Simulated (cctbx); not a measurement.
# Bonding in the diffraction of CrIr₃

CrIr₃ (space group Pm3̄m, No. 221), with a = 3.815 Å. Static structure factors of the conventional cell, from a density by PBE in GPAW (a 450 eV cutoff and 6 × 6 × 6 k-points), are set against those of free spherical atoms at the same places. The geometry is the one relaxed with PBE. The run is spin-polarised and started ferromagnetic.

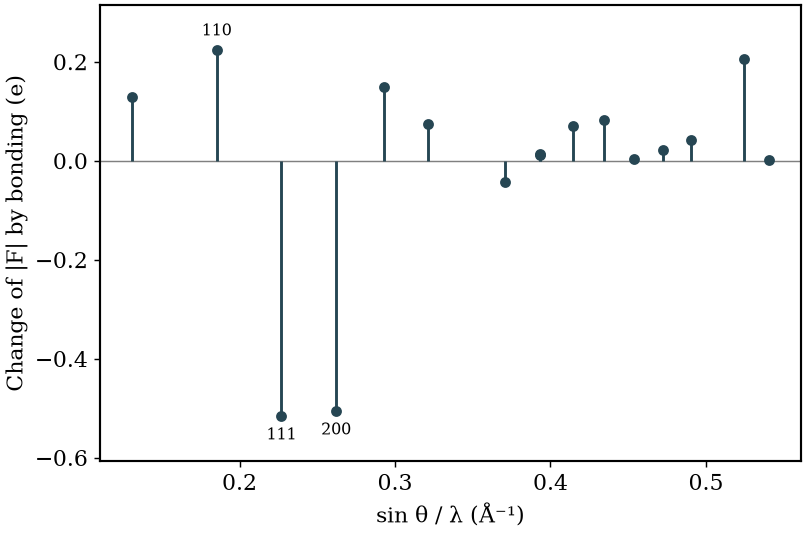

Among the reflections shown the largest change is on 111: |F| goes from 206.33 to 205.82 e, a change of −0.3 %. Past 0.37 Å⁻¹ no reflection shown changes by more than 0.21 e. The outer electrons, which bonding moves, are spread out in space, so they scatter to low angles; the compact cores rule the rest.

| reflection | d (Å) | free atoms (e) | crystal (e) | change (e) |
| --- | --- | --- | --- | --- |
| 100 | 3.815 | 49.96 | 50.09 | 0.130 |
| 110 | 2.698 | 47.62 | 47.84 | 0.224 |
| 111 | 2.203 | 206.33 | 205.82 | −0.516 |
| 200 | 1.907 | 197.32 | 196.81 | −0.506 |
| 210 | 1.706 | 43.06 | 43.21 | 0.149 |
| 211 | 1.558 | 41.95 | 42.03 | 0.075 |
| 220 | 1.349 | 172.08 | 172.04 | −0.043 |
| 221 | 1.272 | 39.24 | 39.25 | 0.013 |

The structure is taken as given: this run doesn't tell whether it is the form that the compound takes at room conditions.

Unless a measurement is named, the values are calculated.

Measured cost of this study's runs, whether or not they are used above (CrIr3), on shared hosts:

| program | run | level | atoms | k-mesh | cutoff | hardware | wall time |
| --- | --- | --- | --- | --- | --- | --- | --- |
| GPAW | SCF and density | PBE, spin-polarised | 4 | 6×6×6 | 450 eV | 4 MPI ranks of Arm Neoverse N1 | 30 s |
| cctbx | structure factors | – | – | – | – | 1 thread of Arm Neoverse N1 | 0.44 s |

Each time is that of one step. Some steps read the files of earlier runs, which need not all be listed here.
